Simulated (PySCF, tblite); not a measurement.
# C7H7NO2: geometry, infrared bands, NMR shifts and electronic excitations, part 2 of 2

tblite 0.8.0 and PySCF 2.14.0. Atoms count from 0. Earlier steps stand in the parts before.

### 5 TDDFT and polarisability: CAM-B3LYP/def2-SVPD

What the job is given:

```
{"job": {"kind": "uv", "xc": "CAM-B3LYP", "basis": "def2-SVPD", "ip": true}, "charge": 0, "multiplicity": 1}
C      3.113079    -0.635261    -0.259772
C      1.785192    -0.178660     0.259988
O      1.603740     0.466357     1.252623
O      0.796466    -0.600336    -0.568996
C     -0.531052    -0.325571    -0.341049
C     -0.972601     0.914235     0.132505
C     -2.345150     1.088973     0.263498
C     -3.206896     0.047060    -0.076437
C     -2.642223    -1.138098    -0.539554
N     -1.330558    -1.319192    -0.668420
H      3.890003    -0.419173     0.481553
H      3.082322    -1.708329    -0.493014
H      3.337173    -0.104277    -1.197438
H     -0.267101     1.697478     0.401869
H     -2.737906     2.040050     0.630947
H     -4.289662     0.149403     0.015108
H     -3.277995    -1.985393    -0.819934
```

Level: TDDFT CAM-B3LYP/def2-SVPD, vertical, gas phase, core orbitals frozen in the response.

Output:

```text
coarse grid: 15176 points
cycle   1  E = -475.3357590118  dE =  2.115e+00  |g| = 9.581e-01  |ddm| = 9.719e+00
cycle   2  E = -475.1559686548  dE =  1.798e-01  |g| = 1.426e+00  |ddm| = 4.271e+00
cycle   3  E = -475.5186551126  dE = -3.627e-01  |g| = 1.892e-01  |ddm| = 2.379e+00
cycle   4  E = -475.5243920216  dE = -5.737e-03  |g| = 7.826e-02  |ddm| = 4.257e-01
cycle   5  E = -475.5254621051  dE = -1.070e-03  |g| = 1.677e-02  |ddm| = 1.234e-01
cycle   6  E = -475.5255222021  dE = -6.010e-05  |g| = 5.947e-03  |ddm| = 5.389e-02
cycle   7  E = -475.5255312220  dE = -9.020e-06  |g| = 1.698e-03  |ddm| = 1.791e-02
final grid: 149472 points
cycle   8  E = -475.6240137018  dE = -3.949e-05  |g| = 3.915e-03  |ddm| = 1.540e-01
cycle   9  E = -475.6240126140  dE =  1.088e-06  |g| = 4.664e-03  |ddm| = 1.747e-02
cycle  10  E = -475.6240173503  dE = -4.736e-06  |g| = 4.839e-04  |ddm| = 9.637e-03
cycle  11  E = -475.6240173975  dE = -4.718e-08  |g| = 1.834e-04  |ddm| = 1.523e-03
cycle  12  E = -475.6240174054  dE = -7.929e-09  |g| = 6.559e-05  |ddm| = 9.414e-04
cycle  13  E = -475.6240174063  dE = -9.287e-10  |g| = 1.392e-05  |ddm| = 2.737e-04
converged SCF energy = -475.6240174063

Static polarisability (au): isotropic 93.705, principal 61.020 93.981 126.115

Singlet excitations
state   eV       nm        f      main configurations
  1   5.4302    228.3   0.00602   H-1->L 0.88
  2   5.4532    227.4   0.07287   H->L 0.75, H-2->L+1 0.14
  3   5.7337    216.2   0.00408   H-1->L+1 0.52, H-2->L+3 0.11, H-3->L+3 0.10
  4   5.8009    213.7   0.00299   H-1->L+1 0.34, H-2->L+1 0.13, H-3->L+1 0.12
  5   6.0955    203.4   0.11358   H->L+1 0.82, H-2->L 0.10
  6   7.0647    175.5   0.29724   H-2->L 0.33, H->L+3 0.18, H-2->L+1 0.13
  7   7.2703    170.5   0.08290   H->L+2 0.44, H->L+4 0.18, H-2->L 0.09
  8   7.3322    169.1   0.31822   H-2->L+1 0.36, H->L+2 0.13, H-3->L 0.12
  9   7.4248    167.0   0.05927   H-2->L 0.31, H-3->L 0.24, H->L+3 0.23
 10   7.6148    162.8   0.20338   H->L+3 0.38, H-3->L 0.33, H-3->L+1 0.08

Triplet excitations (Tamm-Dancoff, eV): 4.1782 4.4700 4.7503 5.0238
Vertical ionisation energy (delta-SCF) = 9.4029 eV
```

It took 6.3 min on 1 thread, shared host.

The orbitals next to the gap, with their largest atomic shares:

| orbital | eV | atoms |
| --- | --- | --- |
| HOMO−3 | -10.02 | O2 36 %, C6 11 %, N9 10 % |
| HOMO−2 | -9.65 | O2 27 %, N9 16 %, C6 16 % |
| HOMO−1 | -9.34 | N9 57 %, C8 11 %, C4 9 % |
| HOMO | -8.71 | C7 21 %, C5 17 %, C8 16 % |
| LUMO | 0.10 | C6 23 %, N9 21 %, C7 10 % |
| LUMO+1 | 0.31 | C5 16 %, C8 16 %, C7 14 % |
| LUMO+2 | 1.27 | C1 18 %, C0 17 %, H12 9 % |

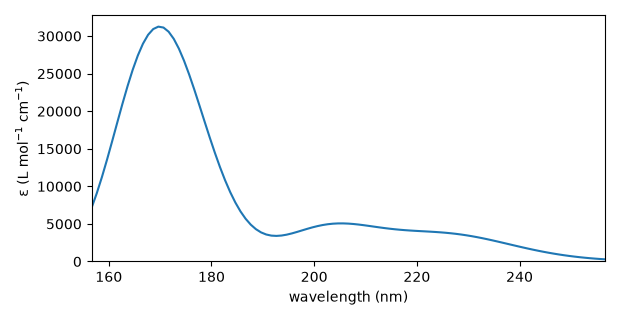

Absorption spectrum: each of the 10 states is a Gaussian band of 0.4 eV half-width at 1/e. Beyond the last state computed it falls off for lack of states.

Further results of this job:

| property | computed |
| --- | --- |
| dipole moment (D) | 1.40 |
| polarisability (Å³) | 13.89 |
| HOMO–LUMO gap (eV) | 8.81 |
| −ε(HOMO) (eV) | 8.71 |

### 6 Nuclear shieldings: mPW1PW91/pcSseg-1

Settings changed since step 5:

```diff
@@ -1,2 +1,2 @@
-{"job": {"kind": "uv", "xc": "CAM-B3LYP", "basis": "def2-SVPD", "ip": true}, "charge": 0, "multiplicity": 1}
+{"job": {"kind": "nmr", "xc": "mPW1PW91", "basis": "pcSseg-1", "pop": false}, "charge": 0, "multiplicity": 1}
 C      3.113079    -0.635261    -0.259772
```

Level: GIAO mPW1PW91/pcSseg-1 NMR shielding, non-relativistic, gas phase.

Output:

```text
coarse grid: 15176 points
cycle   1  E = -475.7441113743  dE =  1.939e+00  |g| = 9.464e-01  |ddm| = 3.932e+00
cycle   2  E = -475.3901599502  dE =  3.540e-01  |g| = 1.675e+00  |ddm| = 1.732e+00
cycle   3  E = -475.8997277348  dE = -5.096e-01  |g| = 2.997e-01  |ddm| = 1.251e+00
cycle   4  E = -475.9158915106  dE = -1.616e-02  |g| = 8.742e-02  |ddm| = 2.625e-01
cycle   5  E = -475.9170209986  dE = -1.129e-03  |g| = 2.798e-02  |ddm| = 6.027e-02
cycle   6  E = -475.9171829430  dE = -1.619e-04  |g| = 8.141e-03  |ddm| = 2.472e-02
cycle   7  E = -475.9171980116  dE = -1.507e-05  |g| = 3.306e-03  |ddm| = 1.053e-02
cycle   8  E = -475.9172005893  dE = -2.578e-06  |g| = 7.305e-04  |ddm| = 3.156e-03
final grid: 149472 points
cycle   9  E = -475.9980918280  dE = -3.137e-05  |g| = 9.505e-03  |ddm| = 3.512e-02
cycle  10  E = -475.9980699909  dE =  2.184e-05  |g| = 1.457e-02  |ddm| = 1.590e-02
cycle  11  E = -475.9981088201  dE = -3.883e-05  |g| = 1.343e-03  |ddm| = 9.531e-03
cycle  12  E = -475.9981091687  dE = -3.486e-07  |g| = 4.040e-04  |ddm| = 1.165e-03
cycle  13  E = -475.9981091954  dE = -2.673e-08  |g| = 1.737e-04  |ddm| = 4.229e-04
cycle  14  E = -475.9981092014  dE = -6.031e-09  |g| = 3.636e-05  |ddm| = 1.478e-04
cycle  15  E = -475.9981092017  dE = -2.271e-10  |g| = 1.803e-05  |ddm| = 3.973e-05
converged SCF energy = -475.9981092017

GIAO shielding tensors (ppm)
atom      isotropic    diamagn.    paramagn.     s11        s22        s33       span
  0 C      160.313     248.841     -88.527    137.943    152.956    190.041     52.099
  1 C       11.291     250.170    -238.879   -101.190     66.579     68.484    169.675
  2 O     -114.953     405.183    -520.137   -409.346   -226.577    291.062    700.408
  3 O       62.762     406.288    -343.526    -83.099     94.327    177.059    260.158
  4 C       21.638     249.280    -227.642    -79.422     46.439     97.897    177.319
  5 C       61.852     258.500    -196.649    -27.792     41.736    171.611    199.403
  6 C       40.096     252.867    -212.771    -72.876     17.265    175.898    248.774
  7 C       57.590     258.722    -201.131    -53.097     50.857    175.012    228.109
  8 C       29.399     249.529    -220.130    -77.298     23.268    142.227    219.525
  9 N      -66.077     332.567    -398.644   -337.242   -122.617    261.628    598.871
 10 H       29.416      26.496       2.920     25.381     27.920     34.946      9.565
 11 H       28.841      27.953       0.888     24.653     28.303     33.566      8.913
 12 H       28.880      27.840       1.040     25.940     27.460     33.240      7.300
 13 H       23.777      34.501     -10.724     19.109     22.777     29.444     10.335
 14 H       23.554      30.172      -6.618     20.445     23.575     26.644      6.199
 15 H       24.232      28.892      -4.660     21.728     24.195     26.773      5.045
 16 H       22.799      28.352      -5.554     18.561     23.659     26.176      7.616
```

Wall time 27 s (1 thread, shared host).

This run: δ C1 172.3, C4 161.9, C8 154.1, C6 143.4, H16 8.52, H14 7.76 ppm.

### 7 Run by run: NMR shifts

Shifts (ppm) of some atoms, chosen among heavy atoms and hydrogens apart, with basis size and wall time:

| run | C1 | C4 | C0 | H16 | H14 | O2 | O3 | functions | time |
| --- | --- | --- | --- | --- | --- | --- | --- | --- | --- |
| PBE0/pcSseg-1 | 172.0 | 161.8 | 23.0 | 8.53 | 7.78 | 448.8 | 271.3 | 205 | 30 s |
| mPW1PW91/pcSseg-1 | 172.3 | 161.9 | 23.2 | 8.52 | 7.76 | 448.3 | 270.5 | 205 | 27 s |

### 8 Summary of results

What follows sums up all 2 parts.

```
                                                              quantity                                               value
                             strongest single infrared mode (GFN2-xTB)                               1170 cm⁻¹, 509 km/mol
                                          zero-point energy (GFN2-xTB)                                       79.0 kcal/mol
                                                           point group                                                  C1
                                  rotational constants (main isotopes)                                3.79, 0.84, 0.72 GHz
                                13C shifts against TMS (PBE0/pcSseg-1)  172.0, 161.8, 154.1, 143.4, 126.0, 121.7, 23.0 ppm
1H shifts against TMS (PBE0/pcSseg-1, means over atoms taken as alike)                    8.53, 7.78, 7.55, 7.10, 2.27 ppm
                                17O shifts against H2O (PBE0/pcSseg-1)                                    448.8, 271.3 ppm
                                15N shifts against NH3 (PBE0/pcSseg-1)                                           330.4 ppm
                                  lowest singlet (CAM-B3LYP/def2-SVPD)                         5.43 eV (228 nm), f = 0.006
                              brightest single state of those computed                         state 8, 7.33 eV, f = 0.318
                                                        lowest triplet                                             4.18 eV
                                     vertical ionisation energy (ΔSCF)                                             9.40 eV
                                              range of the shift of O3                                  270.5 to 271.3 ppm
```

In words: All 45 modes are real, so the xTB geometry is a minimum. The strongest single mode, at 1170 cm⁻¹, is spread over many atoms; the largest shares are those of C1, O3. GFN2-xTB is a fitted tight-binding method: band positions and strengths are rough. Its intensities can rank the bands wrongly. The optimisation took 9 steps and gained 0.039 eV; among the close pairs (by a distance rule), C8–H16 changed most, from 1.082 to 1.096 Å. No frequency check was run at this level, so the end point may be a saddle. At PBE0/pcSseg-1: The largest span, 700 ppm, is at O2, where the paramagnetic term is -519 ppm. NICS(1)zz of -28 ppm above the planar ring from C4 marks a diatropic (aromatic) ring current. The first singlet state (HOMO−1→LUMO 0.88) lies at 5.43 eV and is weak; of the 10 states computed, the strongest absorption comes from state 8 at 7.33 eV (the last state computed is bright too, and its partners may lie past the list). The lowest triplet lies 1.25 eV below the lowest singlet (triplets in Tamm-Dancoff, singlets in full TDDFT). ΔSCF puts the ionisation energy at 9.40 eV, 0.69 eV above −ε(HOMO). Across the 2 runs the shift of O3 moves most, between 270.5 (mPW1PW91/pcSseg-1) and 271.3 ppm (PBE0/pcSseg-1).
